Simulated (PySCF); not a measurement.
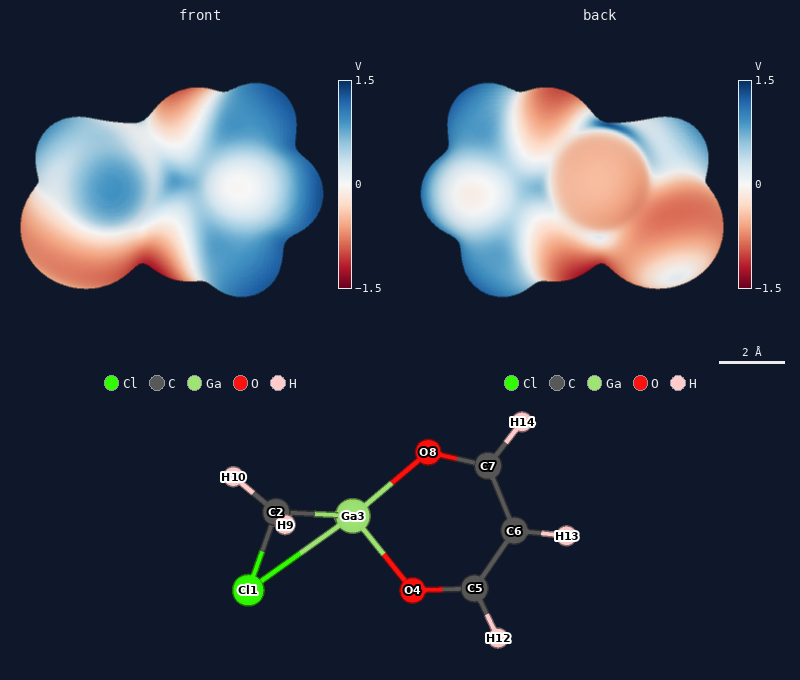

Figure. C₄H₆ClGaO₂. The molecular electrostatic potential painted on the density surface at 0.002 e/bohr³, seen from the front and from behind; the colour scale runs from red (negative) to blue (positive). The bare structure is drawn below in the same view.

Geometry: GFN2-xTB.

These are results of PBE0/def2-SVPD, SCF density, gas phase in PySCF 2.14.0, not measurements.

Input

```
{"job": {"kind": "uv", "xc": "PBE0", "basis": "def2-SVPD", "nstates": 8, "ntriplets": 3}, "charge": 0, "multiplicity": 1}
Cl     2.964320    -1.385217     0.429443
C      2.534665     0.193533    -0.359329
Ga     0.932315     0.127359     0.852334
O     -0.250159    -1.270685     0.215515
C     -1.431394    -1.175870    -0.234939
C     -2.159048    -0.008600    -0.399046
C     -1.618551     1.233562    -0.080307
O     -0.468528     1.443941     0.389499
H      2.428296    -0.012153    -1.425681
H      3.388362     0.851971    -0.212226
H      0.985056     0.065068     2.372306
H     -1.906838    -2.124512    -0.520407
H     -3.158716    -0.062616    -0.794609
H     -2.240459     2.123747    -0.254719
```

Launched as:

```sh
OMP_NUM_THREADS=1 python probes_run.py task.json out
```

Q: Which sites attract a positive test charge, and which a negative one?

A: A positive charge is drawn to the negative regions and a negative charge to the positive ones. The most negative region (about −1.2 V) lies over O4, the most positive (about +1.3 V) over Ga3, H12, H13 and H14. O4 is a likely acceptor of a hydrogen bond.

Q: What dipole moment does the calculation give?

A: Its dipole moment is 3.53 D.

Timing: the TDDFT PBE0/def2-SVPD run behind this (14 atoms in its input) took 1.9 min on one thread of Arm Neoverse N1, with a peak memory of 0.91 GiB. The host was shared with other jobs.
